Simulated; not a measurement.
# C₄H₈AlNS (SMILES [NH3+][AlH2-][c]1cccs1): what the fields show

The calculation's input:

```
crystal:
  periodic: [false, false, false]
  atoms:
    - {symbol: C, position_ang: [1.297720, -0.412945, 0.592599]}
    - {symbol: C, position_ang: [-0.053441, -0.564534, 0.880777]}
    - {symbol: C, position_ang: [-0.873180, -0.877983, -0.241925]}
    - {symbol: C, position_ang: [-0.150651, -0.964794, -1.411109]}
    - {symbol: Al, position_ang: [2.790315, 0.136719, 1.762783]}
    - {symbol: N, position_ang: [2.863005, 2.117023, 1.171634]}
    - {symbol: S, position_ang: [1.521661, -0.675963, -1.114290]}
    - {symbol: H, position_ang: [1.984981, 2.592454, 1.395205]}
    - {symbol: H, position_ang: [3.623156, 2.661951, 1.585903]}
    - {symbol: H, position_ang: [2.970064, 2.164750, 0.154616]}
    - {symbol: H, position_ang: [2.414730, 0.287231, 3.312685]}
    - {symbol: H, position_ang: [4.262016, -0.322796, 1.327819]}
    - {symbol: H, position_ang: [-0.447735, -0.456768, 1.896074]}
    - {symbol: H, position_ang: [-1.953147, -1.038693, -0.191861]}
    - {symbol: H, position_ang: [-0.512735, -1.198038, -2.413353]}
basis:
  gaussian:
    orbitals: def2-SVPD
hamiltonian:
  xc: {name: PBE0}
output: {forces: true, orbitals: {seedname: orbitals}}
```

Launched as:

```sh
dft run input.yaml --threads 4 --pin off --max-ram 7830MiB --events-out events.jsonl --progress --plain --runs-dir runs
```

Geometry: r2SCAN-D4/def2-SVP.

These are results of isolated molecule in a Gaussian basis; Kohn-Sham density functional theory, functional PBE0, not measurements.

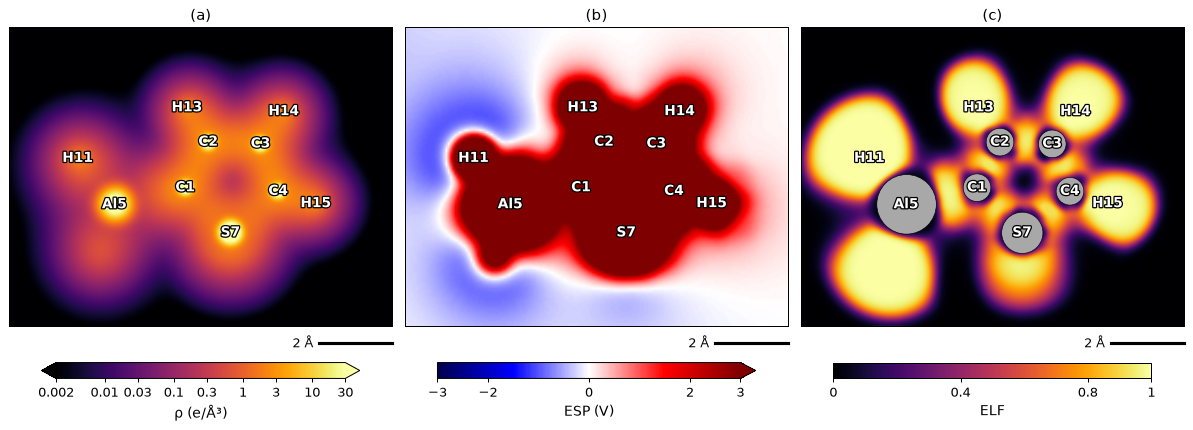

Figure 1. (a) electron density; (b) molecular electrostatic potential; (c) ELF on the plane of atoms C4, C3 and H14. Grey discs cover the atomic cores in the ELF map.

Q: Interpret the plot.

A: Atoms in the plane: C, Al, S and H. C–C (1.38 Å): ρ at the midpoint is about 2.1 e/Å³; the ELF peaks at about 0.95 between the atoms; localised, covalent bonding. C–S (1.72 Å): the density is about 1.5 e/Å³ at the midpoint; the ELF peaks at about 0.90 between the atoms: a covalent bond. C–Al (1.97 Å): the density is about 0.68 e/Å³ at the midpoint; the ELF peaks at about 1 between the atoms (a polar covalent bond). C–C (1.43 Å): the density is about 1.9 e/Å³ at the midpoint; the ELF peaks at about 0.95 between the atoms; a covalent bond. C–H (1.09 Å): ρ at the midpoint is about 2 e/Å³; the ELF climbs to about 1 towards the hydrogen, as it does in any bond to H: a covalent bond by its length. The ELF also peaks beside S7, away from the bonds: lone-pair regions. In this plane, outside the dense part of the molecule, the potential is most negative (−1.0 V) near H11.

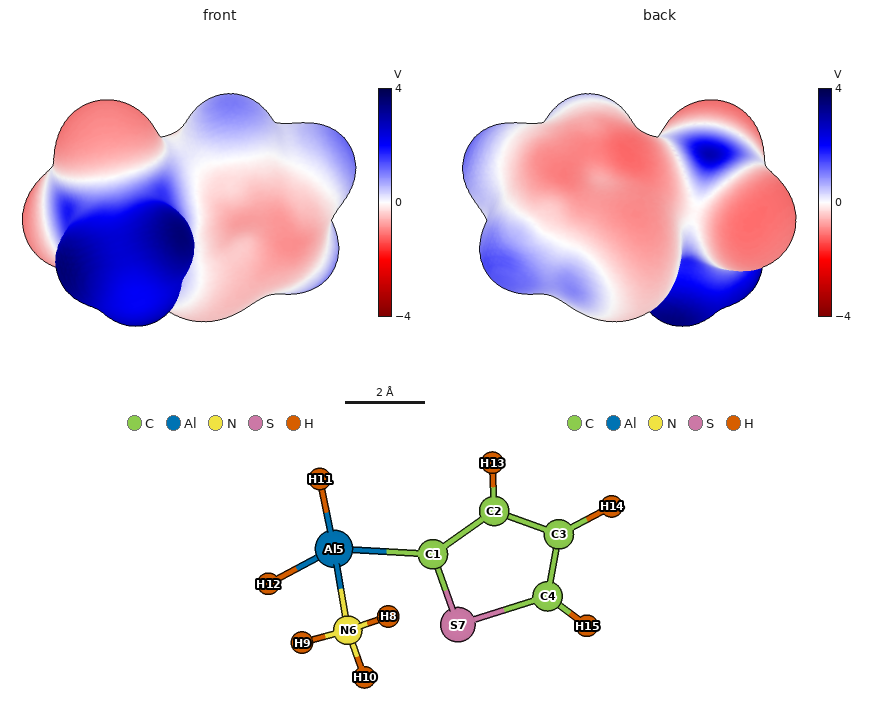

Figure 2. The molecular electrostatic potential painted on the density surface at 0.004 e/bohr³, seen from the front and from behind; the colour scale runs from red (negative) to blue (positive). The bare structure is drawn below in the same view.

Q: Describe the electrostatic potential map.

A: The most negative region (about −1.1 V) lies over C1, C2 and H12, the most positive (about +3.5 V) over H8 and H9.

Q: How polar is the molecule by this calculation?

A: Its dipole moment is 5.06 D.

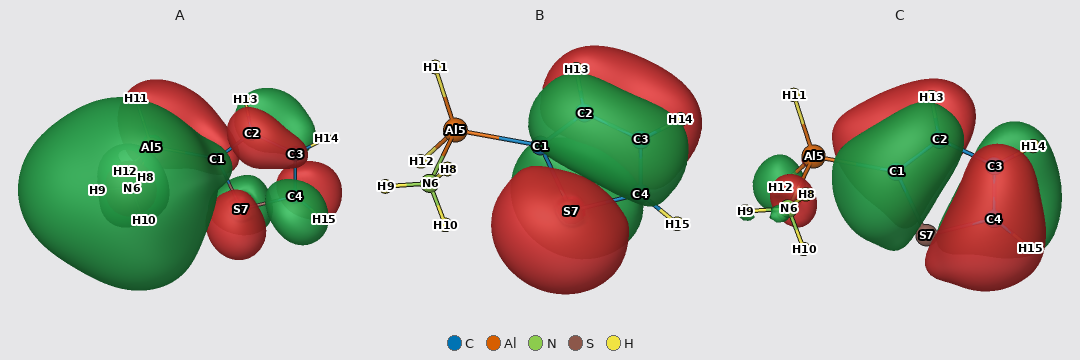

Figure 3. Three frontier orbitals at ±0.05 Å⁻³ᐟ² (green and red are the two phases), in no order.

Q: Order the three orbitals by energy and name them.

A: B is the HOMO−1 (−6.93 eV). By Hirshfeld shares it lies mainly on S7 (about 45 %), C3 (about 20 %) and C2 (about 20 %). C is the HOMO (−6.51 eV). Its weight (Hirshfeld) is mainly on C1 (about 30 %), C4 (about 25 %), C2 (about 15 %) and C3 (about 10 %). A is the LUMO (−0.58 eV). Its weight (Hirshfeld) is mainly on Al5 (about 20 %), H9 (about 15 %), H8 (about 10 %), H10 (about 10 %), N6 (about 10 %) and S7 (about 10 %).

Q: What is the HOMO–LUMO gap?

A: 5.93 eV between the orbital energies.

Timing: the run behind this (15 atoms in its input) needed 6.6 s on 4 threads of Arm Neoverse V1. The host was shared with other jobs. The program was a development build.
